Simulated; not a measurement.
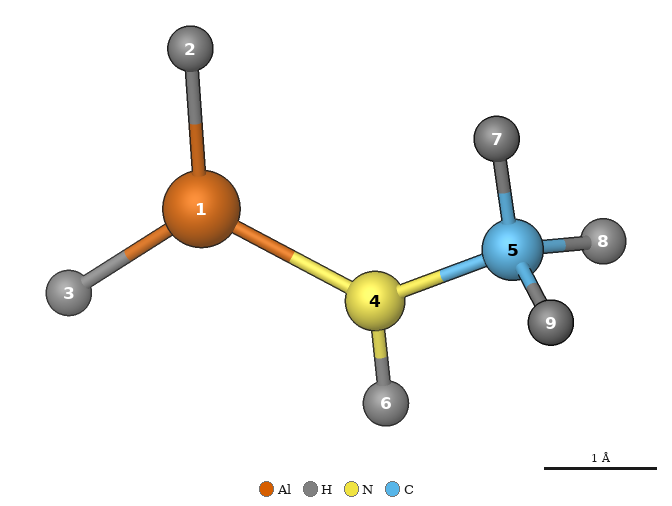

The computed structure is the end point of a PBE0-D4/def2-TZVP optimisation. No frequency run is at hand to confirm it as a minimum.

Give these bond angles: H2–Al1–N4, H3–Al1–N4, Al1–N4–C5, Al1–N4–H6, C5–N4–H6, N4–C5–H7, N4–C5–H8.

| angle | degrees |
| --- | --- |
| H2–Al1–N4 | 117.5 |
| H3–Al1–N4 | 117.5 |
| Al1–N4–C5 | 128.6 |
| Al1–N4–H6 | 119.5 |
| C5–N4–H6 | 111.9 |
| N4–C5–H7 | 109.8 |
| N4–C5–H8 | 112.4 |

Run time: a run of the PBE0-D4/def2-TZVP relaxation behind this (9 atoms in its input) took 7.5 s of wall time on 4 threads of Arm Neoverse V2. The host was shared with other jobs. The program was a development build.
